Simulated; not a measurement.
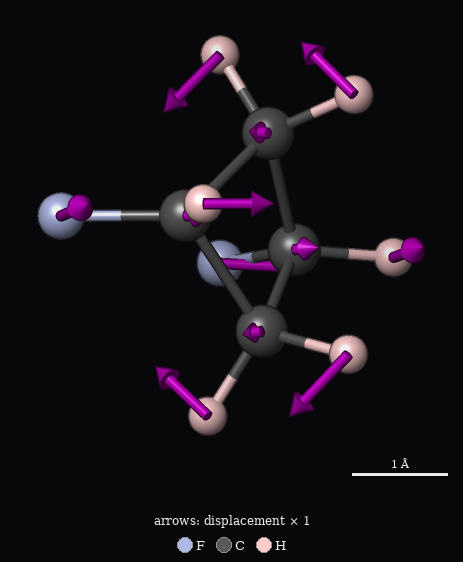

A relaxation of C4H6F2 (coarse preliminary run). The starting structure is drawn; purple arrows show the displacements, at their true length. The two geometries are superimposed by the best rigid fit.

Style: ball-and-stick. Shown from a free direction.

The start comes from a force field.

Computed with RKS PBE-D4/def2-SVP.

The input:
```yaml
crystal:
  periodic: [false, false, false]
  atoms:
    - {symbol: F, position_ang: [-1.607900, 0.821600, 1.110200]}
    - {symbol: C, position_ang: [-1.015800, 0.444600, -0.029600]}
    - {symbol: C, position_ang: [0.448200, 0.922400, -0.266400]}
    - {symbol: C, position_ang: [0.953700, -0.376300, 0.306100]}
    - {symbol: F, position_ang: [1.249000, -0.394100, 1.608500]}
    - {symbol: C, position_ang: [-0.435500, -0.982700, -0.080900]}
    - {symbol: H, position_ang: [-1.655900, 0.649800, -0.876900]}
    - {symbol: H, position_ang: [0.662300, 1.125900, -1.309400]}
    - {symbol: H, position_ang: [0.707000, 1.825500, 0.296300]}
    - {symbol: H, position_ang: [1.797400, -0.870300, -0.306400]}
    - {symbol: H, position_ang: [-0.429000, -1.426900, -1.131900]}
    - {symbol: H, position_ang: [-0.855500, -1.684800, 0.619800]}
basis:
  gaussian: {orbitals: def2-SVP}
hamiltonian: {xc: pbe, dispersion: d4}
relax: {f_tol: 0.03, max_steps: 200}
```

**Describe the change and its energy.**

The energy falls by 12.9 kcal/mol in 12 accepted moves (13 points after the start). Largest force component: 3.3 eV/Å at the start, 0.024 eV/Å at the end. The line search rejected the trial step at point 11 of the run, counted from 0. H11 moves most after the best rigid fit: 0.95 Å. By element the largest moves are H 0.95 Å, F 0.92 Å, C 0.32 Å. Among the contacts that change: C4–F5 1.336 → 1.380 Å, C4–H10 1.154 → 1.112 Å, C3–C4 1.507 → 1.543 Å, C6–H11 1.141 → 1.107 Å. Among the angles between lasting bonds that change: C4–C6–H11 111.9° → 119.7°, C2–C6–H12 115.8° → 108.9°, C2–C6–H11 113.2° → 119.8°. Among other motions, torsion angles change about C4–C6 by about 50°, C2–C6 by about 45°, C3–C4 by about 45°. The run took about 60 core-seconds on a shared host.
